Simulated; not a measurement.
# Sn3GeO: one candidate of a structure search, part 2 of 3

Where does this trial cell of Sn3GeO go when cell and atoms are let free?

DFT PBE, scalar-relativistic, plane waves, PAW.

### 3 A loose first relaxation

input.yaml reads:

```yaml
crystal:
  lattice:
    - [5.62590106, 0.0, 0.0]
    - [0.0, 5.62590106, 0.0]
    - [0.0, 0.0, 5.62590106]
  atoms:
    - { symbol: Sn, position: [0.5, 0.0, 0.0] }
    - { symbol: Sn, position: [0.0, 0.5, 0.0] }
    - { symbol: Sn, position: [0.0, 0.0, 0.5] }
    - { symbol: Ge, position: [0.5, 0.5, 0.5] }
    - { symbol: O, position: [0.0, 0.0, 0.0] }
basis:
  ecutwfc: 420
kpoints:
  mp_grid: { grid: [4, 4, 4] }
hamiltonian:
  xc: pbe
scf:
  occupations: { method: gaussian, width: 0.1 }
  lower_state_search: "off"
output:
  forces: true
  stress: true
  eigenvalues: true
relax:
  adjacent_minimum: "off"
  f_tol: 0.04
  max_steps: 70
  cell: { stress_tol: 0.4 }
```

Run with:

```
$ dft run input.yaml --threads 1 --pin off --max-ram 2560MiB --backend cpu --events-out ev --progress --plain --runs-dir out
```

Log:

```text
Warning: RAYON_NUM_THREADS=1 ignored (pool sized by the plan → 1); use --threads N
Engine: dft, x86_64-unknown-linux-gnu
Pseudopotentials: kind: paw
Pseudopotential: Sn, paw, valence charge 14, recommended cutoff 420 eV (normal), Sn.paw
Pseudopotential: Ge, paw, valence charge 14, recommended cutoff 420 eV (normal), Ge.paw
Pseudopotential: O, paw, valence charge 6, recommended cutoff 420 eV (normal), O.paw
Functional definition: PBE
  parameter kappa = 0.804
  parameter beta = 0.06672455060314922
  exchange = pbe_x(kappa = kappa, mu = beta*pi^2/3)
  correlation = pbe_c(beta = beta)
Crystal: 5 atoms, lattice volume = 178.064 Å³
Basis set: ecut = 420 eV, 3431 PW (Γ), exchange–correlation on 80×80×80 points (8 copies of the dense FFT grid, shifted against one another)
Bands: 38, of which v1, the nominal top of the filled ones, is band 31 counted from 1 (30 counted from 0)
Symmetry: 48 space group operations
Space group: Pm-3m (ITA 221), of the structure as read, at distance tolerance 5.6e-5 Å
k-points: 10 of 64
Non-local potential: Sn, projectors of the file, l = 0: 2, l = 1: 2, l = 2: 2, l = 3: 2
Non-local potential: Ge, projectors of the file, l = 0: 2, l = 1: 2, l = 2: 3, l = 3: 1
Non-local potential: O, projectors of the file, l = 0: 2, l = 1: 2, l = 2: 1
PAW form: soft (Blöchl's): semilocal exchange-correlation on the pseudo side does not see the compensation charge
PAW one-centre angular grid: Sn, 590 points (default); XC on 64 Gauss nodes
PAW one-centre angular grid: Ge, 590 points (default); XC on 64 Gauss nodes
PAW one-centre angular grid: O, 110 points (default); XC on 64 Gauss nodes
Initial density: superposition of atomic densities (neutral atoms: chi_scale 0, normalization atom), corrected by the library's trained network
Initial wavefunctions: pseudopotential atomic-orbital guess
Functional: x = pbe(κ = 0.804, μ = 0.2195149727645171), c = pbe(β = 0.06672455060314922)
SCF iter   1: F=—  HF=-22930.453721 eV  |F-HF|=—  |Δ(HF+E_count)|=         —  Δρ=3.24e-3  dr2=3.68e-2  ethr=1.77e-3  ⟨swp⟩=6.2  Hψ=1461  notcnv=0  defer=1
preconditioner: auto → Resta (q_TF=auto, 2.288 Å⁻¹)  ε∞=6.2  [insulator: Δε(μ)=0.366 eV  Ē_g=5.476 eV  σ=0.100 eV  W_gap=0.83  n_scr=32 (ndim 8)  ℏωp=12.4 eV  f_vac=0.000  D(μ)=1.33/eV (n_scr^D=6)  ε∞_Penn≈6.2]
SCF iter   2: F=—  HF=-22930.447889 eV  |F-HF|=—  |Δ(HF+E_count)|=   5.83e-3  Δρ=1.29e-3  dr2=7.57e-3  ethr=5.94e-5  ⟨swp⟩=1.8  Hψ=480  notcnv=0  defer=1
SCF iter   3: F=—  HF=-22930.447297 eV  |F-HF|=—  |Δ(HF+E_count)|=   5.92e-4  Δρ=4.17e-4  dr2=4.60e-4  ethr=1.22e-5  ⟨swp⟩=2.2  Hψ=673  notcnv=0  defer=1
SCF iter   4: F=—  HF=-22930.447141 eV  |F-HF|=—  |Δ(HF+E_count)|=   1.57e-4  Δρ=1.45e-4  dr2=7.14e-5  ethr=7.43e-7  ⟨swp⟩=2.0  Hψ=670  notcnv=0  defer=1
SCF iter   5: F=—  HF=-22930.447119 eV  |F-HF|=—  |Δ(HF+E_count)|=   2.15e-5  Δρ=5.55e-5  dr2=1.12e-5  ethr=1.15e-7  ⟨swp⟩=2.0  Hψ=676  notcnv=0  defer=1
SCF iter   6: F=—  HF=-22930.447120 eV  |F-HF|=—  |Δ(HF+E_count)|=   1.29e-6  Δρ=1.81e-5  dr2=1.06e-6  ethr=1.81e-8  ⟨swp⟩=2.0  Hψ=461  notcnv=0  defer=1
SCF iter   7: F=-22930.447120 eV  HF=-22930.447120 eV  |F-HF|=2.40e-8  |Δ(HF+E_count)|=   2.28e-8  Δρ=4.90e-6  dr2=6.56e-8  ethr=1.61e-10  ⟨swp⟩=7.9  Hψ=1761  notcnv=0
SCF 1 converged in 7 iterations: F = -22930.447120 eV  dr2 = 6.56e-8
relax step   1: F+E_penalty+E_count = -22930.44712046 eV  Δ(F+E_penalty+E_count) = +0.000e0 eV  max|allowed force component| = 4.310e-29 eV/Å  Δτ_max = 0.0000 Å  P = -9.973 GPa  Ω = 178.064 Å³  (7 SCF iters, dr2 threshold 1.00e-7 eV, accepted)
Crystal: 5 atoms, lattice volume = 153.271 Å³
Basis set: ecut = 420 eV, 2945 PW (Γ), exchange–correlation on 80×80×80 points (8 copies of the dense FFT grid, shifted against one another)
Initial density: handed on by an earlier stage of this run
Initial wavefunctions: those handed on with the density
iter 1 solved again at ethr=2.18e-4 eV; its pass at ethr=3.10e-3 eV (dr2=1.35e-1 eV) is discarded
SCF iter   1: F=—  HF=-22931.982323 eV  |F-HF|=—  |Δ(HF+E_count)|=         —  Δρ=5.92e-3  dr2=1.33e-1  ethr=2.18e-4  ⟨swp⟩=1.0  Hψ=1893  notcnv=0
preconditioner: auto → Resta (q_TF=auto, 2.346 Å⁻¹)  ε∞=2.7  [insulator: Δε(μ)=0.509 eV  Ē_g=16.713 eV  σ=0.100 eV  W_gap=0.75  n_scr=26 (ndim 8)  ℏωp=21.6 eV  f_vac=0.000  D(μ)=1.38/eV (n_scr^D=6)  ε∞_Penn≈2.7]
SCF iter   2: F=—  HF=-22931.964793 eV  |F-HF|=—  |Δ(HF+E_count)|=   1.75e-2  Δρ=2.31e-3  dr2=2.89e-2  ethr=2.15e-4  ⟨swp⟩=1.2  Hψ=384  notcnv=0
SCF iter   3: F=—  HF=-22931.959321 eV  |F-HF|=—  |Δ(HF+E_count)|=   5.47e-3  Δρ=3.10e-4  dr2=3.67e-4  ethr=4.66e-5  ⟨swp⟩=2.0  Hψ=431  notcnv=0
SCF iter   4: F=—  HF=-22931.959327 eV  |F-HF|=—  |Δ(HF+E_count)|=   6.50e-6  Δρ=8.84e-5  dr2=1.50e-5  ethr=5.93e-7  ⟨swp⟩=2.0  Hψ=555  notcnv=0
SCF iter   5: F=—  HF=-22931.959334 eV  |F-HF|=—  |Δ(HF+E_count)|=   6.92e-6  Δρ=4.77e-5  dr2=2.43e-6  ethr=2.42e-8  ⟨swp⟩=2.0  Hψ=683  notcnv=0
SCF iter   6: F=-22931.959331 eV  HF=-22931.959331 eV  |F-HF|=3.09e-8  |Δ(HF+E_count)|=   3.17e-6  Δρ=1.22e-5  dr2=1.91e-7  ethr=8.06e-10  ⟨swp⟩=8.5  Hψ=1759  notcnv=0
SCF 2 converged in 6 iterations: F = -22931.959331 eV  dr2 = 1.91e-7
relax step   2: F+E_penalty+E_count = -22931.95933109 eV  Δ(F+E_penalty+E_count) = -1.512e0 eV  max|allowed force component| = 1.155e-28 eV/Å  Δτ_max = 0.0000 Å  P = -9.106 GPa  Ω = 153.271 Å³  energy of the carried Pulay correction = +1.426e-2 eV  (6 SCF iters, dr2 threshold 5.00e-7 eV, accepted)
Crystal: 5 atoms, lattice volume = 130.893 Å³
Basis set: ecut = 420 eV, 2517 PW (Γ), exchange–correlation on 80×80×80 points (8 copies of the dense FFT grid, shifted against one another)
iter 1 solved again at ethr=1.94e-4 eV; its pass at ethr=3.10e-3 eV (dr2=1.20e-1 eV) is discarded
SCF iter   1: F=—  HF=-22933.095851 eV  |F-HF|=—  |Δ(HF+E_count)|=         —  Δρ=5.21e-3  dr2=1.19e-1  ethr=1.94e-4  ⟨swp⟩=1.0  Hψ=1980  notcnv=0
preconditioner: auto → Resta (q_TF=auto, 2.409 Å⁻¹)  ε∞=2.9  [insulator: Δε(μ)=0.161 eV  Ē_g=18.748 eV  σ=0.100 eV  W_gap=0.61  n_scr=26 (ndim 8)  ℏωp=25.6 eV  f_vac=0.000  D(μ)=0.59/eV (n_scr^D=0)  ε∞_Penn≈2.9]
SCF iter   2: F=—  HF=-22933.077875 eV  |F-HF|=—  |Δ(HF+E_count)|=   1.80e-2  Δρ=2.42e-3  dr2=3.20e-2  ethr=1.91e-4  ⟨swp⟩=1.0  Hψ=380  notcnv=0
SCF iter   3: F=—  HF=-22933.070677 eV  |F-HF|=—  |Δ(HF+E_count)|=   7.20e-3  Δρ=3.50e-4  dr2=2.35e-4  ethr=5.16e-5  ⟨swp⟩=2.0  Hψ=435  notcnv=0
SCF iter   4: F=—  HF=-22933.070698 eV  |F-HF|=—  |Δ(HF+E_count)|=   2.15e-5  Δρ=1.24e-4  dr2=2.30e-5  ethr=3.78e-7  ⟨swp⟩=2.1  Hψ=763  notcnv=0
SCF iter   5: F=—  HF=-22933.070694 eV  |F-HF|=—  |Δ(HF+E_count)|=   4.30e-6  Δρ=4.94e-5  dr2=2.29e-6  ethr=3.72e-8  ⟨swp⟩=2.0  Hψ=675  notcnv=0
SCF iter   6: F=-22933.070691 eV  HF=-22933.070691 eV  |F-HF|=1.34e-7  |Δ(HF+E_count)|=   2.87e-6  Δρ=1.19e-5  dr2=1.08e-7  ethr=8.06e-10  ⟨swp⟩=8.1  Hψ=1714  notcnv=0
SCF 3 converged in 6 iterations: F = -22933.070691 eV  dr2 = 1.08e-7
relax step   3: F+E_penalty+E_count = -22933.07069121 eV  Δ(F+E_penalty+E_count) = -1.111e0 eV  max|allowed force component| = 1.039e-28 eV/Å  Δτ_max = 0.0000 Å  P = -5.908 GPa  Ω = 130.893 Å³  energy of the carried Pulay correction = +2.911e-2 eV  (6 SCF iters, dr2 threshold 5.00e-7 eV, accepted)
Crystal: 5 atoms, lattice volume = 110.807 Å³
Basis set: ecut = 420 eV, 2109 PW (Γ), exchange–correlation on 80×80×80 points (8 copies of the dense FFT grid, shifted against one another)
iter 1 solved again at ethr=2.23e-4 eV; its pass at ethr=3.10e-3 eV (dr2=1.38e-1 eV) is discarded
SCF iter   1: F=—  HF=-22933.424999 eV  |F-HF|=—  |Δ(HF+E_count)|=         —  Δρ=5.65e-3  dr2=1.37e-1  ethr=2.23e-4  ⟨swp⟩=1.0  Hψ=1986  notcnv=0
preconditioner: auto → Resta (q_TF=auto, 2.477 Å⁻¹)  ε∞=3.1  [insulator: Δε(μ)=0.115 eV  Ē_g=19.295 eV  σ=0.100 eV  W_gap=0.57  n_scr=26 (ndim 8)  ℏωp=27.8 eV  f_vac=0.000  D(μ)=1.77/eV (n_scr^D=6)  ε∞_Penn≈3.1]
SCF iter   2: F=—  HF=-22933.402023 eV  |F-HF|=—  |Δ(HF+E_count)|=   2.30e-2  Δρ=2.93e-3  dr2=4.05e-2  ethr=2.21e-4  ⟨swp⟩=1.0  Hψ=380  notcnv=0
preconditioner: auto → Kerker (q_TF=auto, 2.477 Å⁻¹)  [metal: Δε(μ)=0.084 eV  Ē_g=19.312 eV  σ=0.100 eV  W_gap=0.44  n_scr=26 (ndim 8)  ℏωp=27.8 eV  f_vac=0.000  D(μ)=2.05/eV (n_scr^D=6)]
SCF iter   3: F=—  HF=-22933.391999 eV  |F-HF|=—  |Δ(HF+E_count)|=   1.00e-2  Δρ=6.08e-4  dr2=4.80e-4  ethr=6.53e-5  ⟨swp⟩=2.1  Hψ=461  notcnv=0
SCF iter   4: F=—  HF=-22933.392005 eV  |F-HF|=—  |Δ(HF+E_count)|=   6.46e-6  Δρ=2.61e-4  dr2=1.23e-4  ethr=7.75e-7  ⟨swp⟩=2.3  Hψ=733  notcnv=0  defer=1
SCF iter   5: F=—  HF=-22933.391971 eV  |F-HF|=—  |Δ(HF+E_count)|=   3.44e-5  Δρ=9.32e-5  dr2=1.12e-5  ethr=1.98e-7  ⟨swp⟩=2.0  Hψ=670  notcnv=0  defer=1
SCF iter   6: F=—  HF=-22933.391961 eV  |F-HF|=—  |Δ(HF+E_count)|=   1.01e-5  Δρ=2.40e-5  dr2=7.14e-7  ethr=1.81e-8  ⟨swp⟩=2.0  Hψ=677  notcnv=0  defer=1
SCF iter   7: F=-22933.391961 eV  HF=-22933.391961 eV  |F-HF|=4.46e-9  |Δ(HF+E_count)|=   1.59e-7  Δρ=6.86e-6  dr2=6.02e-8  ethr=8.06e-10  ⟨swp⟩=8.7  Hψ=1530  notcnv=0
SCF 4 converged in 7 iterations: F = -22933.391961 eV  dr2 = 6.02e-8
relax step   4: F+E_penalty+E_count = -22933.39196093 eV  Δ(F+E_penalty+E_count) = -3.213e-1 eV  max|allowed force component| = 1.035e-29 eV/Å  Δτ_max = 0.0000 Å  P = +1.917 GPa  Ω = 110.807 Å³  energy of the carried Pulay correction = +4.439e-2 eV  (7 SCF iters, dr2 threshold 5.00e-7 eV, accepted)
Crystal: 5 atoms, lattice volume = 115.134 Å³
Basis set: ecut = 420 eV, 2301 PW (Γ), exchange–correlation on 80×80×80 points (8 copies of the dense FFT grid, shifted against one another)
iter 1 solved again at ethr=2.34e-5 eV; its pass at ethr=3.10e-3 eV (dr2=1.45e-2 eV) is discarded
SCF iter   1: F=—  HF=-22933.414969 eV  |F-HF|=—  |Δ(HF+E_count)|=         —  Δρ=1.80e-3  dr2=1.45e-2  ethr=2.34e-5  ⟨swp⟩=1.4  Hψ=1869  notcnv=0
preconditioner: auto → Resta (q_TF=auto, 2.461 Å⁻¹)  ε∞=3.0  [insulator: Δε(μ)=0.118 eV  Ē_g=19.198 eV  σ=0.100 eV  W_gap=0.54  n_scr=26 (ndim 8)  ℏωp=27.2 eV  f_vac=0.000  D(μ)=1.72/eV (n_scr^D=6)  ε∞_Penn≈3.0]
SCF iter   2: F=—  HF=-22933.412580 eV  |F-HF|=—  |Δ(HF+E_count)|=   2.39e-3  Δρ=9.13e-4  dr2=4.14e-3  ethr=2.34e-5  ⟨swp⟩=1.1  Hψ=381  notcnv=0
preconditioner: auto → Kerker (q_TF=auto, 2.461 Å⁻¹)  [metal: Δε(μ)=0.094 eV  Ē_g=19.191 eV  σ=0.100 eV  W_gap=0.44  n_scr=26 (ndim 8)  ℏωp=27.2 eV  f_vac=0.000  D(μ)=1.78/eV (n_scr^D=6)]
SCF iter   3: F=—  HF=-22933.411596 eV  |F-HF|=—  |Δ(HF+E_count)|=   9.84e-4  Δρ=2.58e-4  dr2=1.46e-4  ethr=6.67e-6  ⟨swp⟩=2.0  Hψ=435  notcnv=0
SCF iter   4: F=—  HF=-22933.411580 eV  |F-HF|=—  |Δ(HF+E_count)|=   1.65e-5  Δρ=9.67e-5  dr2=1.65e-5  ethr=2.35e-7  ⟨swp⟩=2.0  Hψ=461  notcnv=0
SCF iter   5: F=—  HF=-22933.411579 eV  |F-HF|=—  |Δ(HF+E_count)|=   3.74e-7  Δρ=3.62e-5  dr2=1.95e-6  ethr=2.66e-8  ⟨swp⟩=2.0  Hψ=690  notcnv=0
SCF iter   6: F=-22933.411578 eV  HF=-22933.411578 eV  |F-HF|=1.67e-7  |Δ(HF+E_count)|=   1.42e-6  Δρ=1.42e-5  dr2=3.04e-7  ethr=8.06e-10  ⟨swp⟩=7.2  Hψ=1699  notcnv=0
SCF 5 converged in 6 iterations: F = -22933.411578 eV  dr2 = 3.04e-7
relax step   5: F+E_penalty+E_count = -22933.41157764 eV  Δ(F+E_penalty+E_count) = -1.962e-2 eV  max|allowed force component| = 2.580e-29 eV/Å  Δτ_max = 0.0000 Å  P = -0.168 GPa  Ω = 115.134 Å³  energy of the carried Pulay correction = +4.092e-2 eV  (6 SCF iters, dr2 threshold 5.00e-7 eV, accepted)
Basis set: ecut = 420 eV, 2301 PW (Γ), exchange–correlation on 72×72×72 points (8 copies of the dense FFT grid, shifted against one another)
Initial wavefunctions: pseudopotential atomic-orbital guess (no wavefunctions were taken with the density)
iter 1 solved again at ethr=1.40e-7 eV; its pass at ethr=3.10e-3 eV (dr2=8.71e-5 eV) is discarded
SCF iter   1: F=—  HF=-22933.402062 eV  |F-HF|=—  |Δ(HF+E_count)|=         —  Δρ=3.38e-4  dr2=1.78e-5  ethr=1.40e-7  ⟨swp⟩=3.0  Hψ=2371  notcnv=0
preconditioner: auto → Kerker (q_TF=auto, 2.461 Å⁻¹)  [metal: Δε(μ)=0.031 eV  Ē_g=19.176 eV  σ=0.100 eV  W_gap=0.17  n_scr=26 (ndim 8)  ℏωp=27.2 eV  f_vac=0.000  D(μ)=1.83/eV (n_scr^D=6)]
SCF iter   2: F=—  HF=-22933.402069 eV  |F-HF|=—  |Δ(HF+E_count)|=   6.21e-6  Δρ=1.81e-4  dr2=6.77e-6  ethr=2.87e-8  ⟨swp⟩=2.0  Hψ=686  notcnv=0
SCF iter   3: F=—  HF=-22933.402090 eV  |F-HF|=—  |Δ(HF+E_count)|=   2.17e-5  Δρ=5.12e-5  dr2=9.15e-7  ethr=1.09e-8  ⟨swp⟩=2.0  Hψ=691  notcnv=0
SCF iter   4: F=—  HF=-22933.402086 eV  |F-HF|=—  |Δ(HF+E_count)|=   3.91e-6  Δρ=8.79e-6  dr2=7.12e-8  ethr=1.48e-9  ⟨swp⟩=2.0  Hψ=688  notcnv=0
SCF iter   5: F=—  HF=-22933.402086 eV  |F-HF|=—  |Δ(HF+E_count)|=   2.22e-8  Δρ=2.73e-6  dr2=1.05e-8  ethr=1.15e-10  ⟨swp⟩=2.1  Hψ=661  notcnv=0
SCF iter   6: F=-22933.402086 eV  HF=-22933.402086 eV  |F-HF|=4.98e-10  |Δ(HF+E_count)|=  2.76e-10  Δρ=7.09e-7  dr2=8.61e-10  ethr=5.16e-12  ⟨swp⟩=5.3  Hψ=1447  notcnv=0
SCF 6 converged in 6 iterations: F = -22933.402086 eV  dr2 = 8.61e-10
relax step   6: F+E_penalty+E_count = -22933.40208644 eV  Δ(F+E_penalty+E_count) = +9.491e-3 eV  max|allowed force component| = 1.965e-29 eV/Å  Δτ_max = 0.0000 Å  P = -0.277 GPa  Ω = 115.134 Å³  stress off target by 2.77e-1 GPa  SCF on the basis re-selected at this cell (its energy is not comparable with the rows above)  (6 SCF iters)
basis re-selected at this cell: Δ(F+E_penalty+E_count) = +9.491e-3 eV, ΔP = -0.108 GPa vs the last step (what re-selecting the basis moved, of the pressure what is left beyond the Pulay correction that the steps carried, after the strain that the cell walked since its last selection, with what the two solves' SCF thresholds leave and, on support functions, any second-order correction that the steps lacked; it is no measure of the basis error at this ecutwfc). The dense FFT grid was sized anew with the basis: this SCF ran on 36×36×36 points, the steps before it on 40×40×40, so part of this shift can come from that change (see relax.cell in the input reference). This SCF's stress stands 2.77e-1 GPa from its target on what of the cell is left free (relax.cell.stress_tol is 4.00e-1 GPa) and its largest allowed force component is 1.96e-29 eV/Å (relax.f_tol is 4.00e-2 eV/Å): within both
SCF converged after 6 iterations
Free energy (F): -22933.402086 eV
Harris-Foulkes:  -22933.402086 eV  (|F-HF|=4.98e-10)
Internal energy: -22933.392955 eV  (E = F + TS)
E sigma→0 (E₀):  -22933.397521 eV
Entropy (-TS):   -0.009131 eV (-1.826 meV/atom)
Fermi energy:    9.795569 eV
--- Per-component energies (eV) ---
  E_band       = -415.796877
  E_kinetic    = 838.329356
  E_local      = -5265.104802  (includes V_loc(G=0)·N_el)
  E_nonlocal   = 363.463381
  E_hartree    = 2743.015780
  E_xc         = -1297.413743
  E_vxc        = -446.189666  (∫ρ·V_xc dr)
  E_paw        = -14573.763897  (= ΣΔE_a)
  E_vpaw       = -1392.328750  (= ΣTr[D̂ρ^β])
  E_aug_tail   = 0.002746  (compensation charges beyond the density's cutoff)
  E_ewald      = -5741.921778
  E_smearing   = -0.009131  (= −TS)
  E_closure    = -0.000000  (closes the sum)
  Σ components = -22933.402086   (vs F -22933.402086, Δ=0.00e0)
--- Forces (eV/Å), atoms counted from 1 ---
  atom   1  Sn    -0.00000000     0.00000000     0.00000000
  atom   2  Sn     0.00000000     0.00000000    -0.00000000
  atom   3  Sn    -0.00000000    -0.00000000     0.00000000
  atom   4  Ge     0.00000000     0.00000000    -0.00000000
  atom   5  O     -0.00000000     0.00000000     0.00000000
  max |Σ_I F_I| component: 2.80e-29 eV/Å
--- Stress (GPa, compression-positive) ---
       -0.276516       0.000000       0.000000
        0.000000      -0.276516      -0.000000
        0.000000      -0.000000      -0.276516
  P = ⅓ Tr σ = -0.2765 GPa (-2.765 kbar)
--- Band table (eV; the first three rows and the last of 10) ---
  k-point 0: bands = ["-14.7285", "-14.7285", "-14.7285", "-14.7271", "-14.7271", "-12.2192", "-11.9337", "-11.9337", "-11.9337", "-11.8367", "-11.8367", "-11.7930", "-11.7930", "-11.7908", "-11.7908", "-11.7908", "-11.7482", "-11.7482", "-11.7482", "-11.7346", "-8.6089", "-0.0378", "3.8716", "3.8716", "3.8716", "4.6193", "4.7415", "4.7415", "8.2024", "8.2024", "8.2024", "11.9237", "11.9237", "11.9237", "13.7547", "13.7547", "13.7547", "15.1591"]
  k-point 1: bands = ["-14.7284", "-14.7283", "-14.7283", "-14.7271", "-14.7268", "-12.1603", "-11.9315", "-11.9082", "-11.9082", "-11.8356", "-11.8234", "-11.8146", "-11.7930", "-11.7930", "-11.7930", "-11.7927", "-11.7752", "-11.7752", "-11.7482", "-11.7468", "-8.6562", "0.0940", "2.5887", "3.9295", "4.0164", "4.0164", "4.8791", "6.6848", "8.2474", "8.2474", "9.4640", "10.6488", "11.0808", "11.0808", "12.6502", "13.3139", "13.3139", "15.6580"]
  k-point 2: bands = ["-14.7284", "-14.7282", "-14.7282", "-14.7270", "-14.7265", "-12.0886", "-11.9293", "-11.8488", "-11.8473", "-11.8473", "-11.8423", "-11.8423", "-11.8338", "-11.8023", "-11.7952", "-11.7927", "-11.7905", "-11.7905", "-11.7664", "-11.7482", "-8.7049", "0.2647", "1.9813", "3.3906", "4.1771", "4.1771", "5.0376", "8.1832", "8.2618", "8.2618", "9.8213", "10.4698", "10.4698", "11.2442", "12.2240", "12.7383", "13.1443", "13.1443"]
  k-point 9: bands = ["-14.7286", "-14.7286", "-14.7286", "-14.7263", "-14.7263", "-11.9058", "-11.9058", "-11.9058", "-11.8686", "-11.8686", "-11.8686", "-11.8438", "-11.8102", "-11.8102", "-11.8102", "-11.7753", "-11.7753", "-11.7464", "-11.7464", "-11.7464", "-8.9562", "1.9161", "1.9161", "1.9161", "2.2863", "5.6678", "5.6678", "5.6678", "8.0968", "8.0968", "8.0968", "9.1946", "14.2149", "14.2149", "14.2149", "14.7685", "14.7685", "15.3948"]
--- Relaxed structure (5 steps of the walk, 5 accepted, 1 SCFs on fresh bases) ---
  F+E_penalty+E_count = -22933.40208644 eV   max|allowed force component| = 1.965e-29 eV/Å   (the final SCF, on the basis selected at the relaxed cell)
  cell:  # Å, volume = 115.1343 Å³
    - [4.864836407198846, 1.4946018839255116e-33, -4.365441207277734e-33]
    - [-1.0572552923875763e-33, 4.864836407198846, 1.2839532962581572e-34]
    - [-4.237045877651919e-33, 5.135813185032629e-34, 4.864836407198846]
  atoms:
    - { symbol: Sn, position: [0.5, 2.4961759927842767e-37, -1.7829828494129875e-38] }
    - { symbol: Sn, position: [4.493116793230067e-36, 0.5, -3.744263992751906e-37] }
    - { symbol: Sn, position: [4.314818507909642e-36, 2.496175997727074e-37, 0.5] }
    - { symbol: Ge, position: [0.5, 0.5, 0.5] }
    - { symbol: O, position: [3.423327079926993e-36, -1.782982835392793e-38, -2.8527725653452935e-37] }
```

Run time: 54 s. Hardware: 1 thread of Intel Xeon at 2.50GHz (Skylake/Cascade Lake), shared host; peak memory 0.47 GiB.

Step by step:

```csv
step,energy from step 1 (eV/cell),largest force component (eV/Å),pressure (GPa),volume (Å³)
1,0.0000,0.0000,-9.97,178.06
2,-1.5122,0.0000,-9.11,153.27
3,-2.6236,0.0000,-5.91,130.89
4,-2.9448,0.0000,1.92,110.81
5,-2.9645,0.0000,-0.17,115.13
6,-2.9550,0.0000,-0.28,115.13
```

Step 1 is the start. Step 6 repeats the geometry before it on a plane-wave basis chosen anew for that cell, so its energy need not be comparable with the rows above.

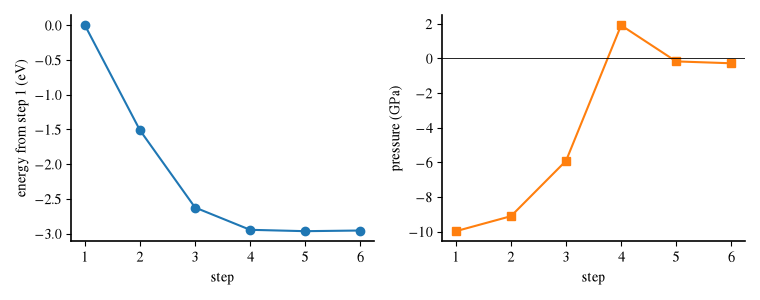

Energy and pressure along the relaxation.

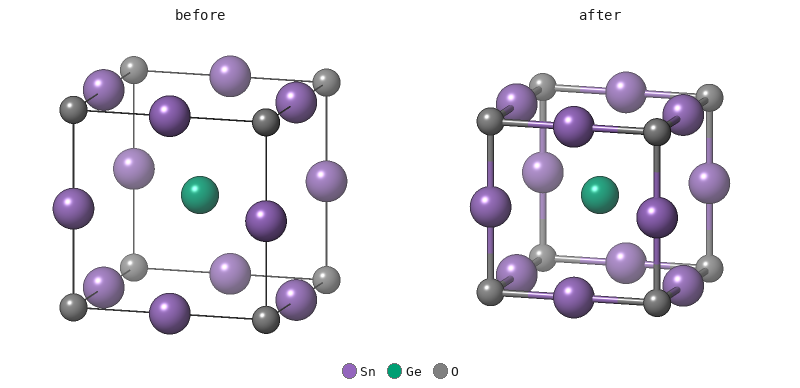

Before and after, at one scale.

|  | before | after | change |
| --- | --- | --- | --- |
| a (Å) | 5.626 | 4.865 | -13.5 % |
| b (Å) | 5.626 | 4.865 | -13.5 % |
| c (Å) | 5.626 | 4.865 | -13.5 % |
| volume (Å³/atom) | 35.61 | 23.03 | -35.3 % |
| shortest distance (Å) | 2.813 | 2.432 | -13.5 % |
| space group (0.01 Å) | Pm-3m | Pm-3m | same |

Forces and stress were held to the start's 48 operations: a distortion of lower symmetry was not tested.

(Part 2 of 3 ends here.)
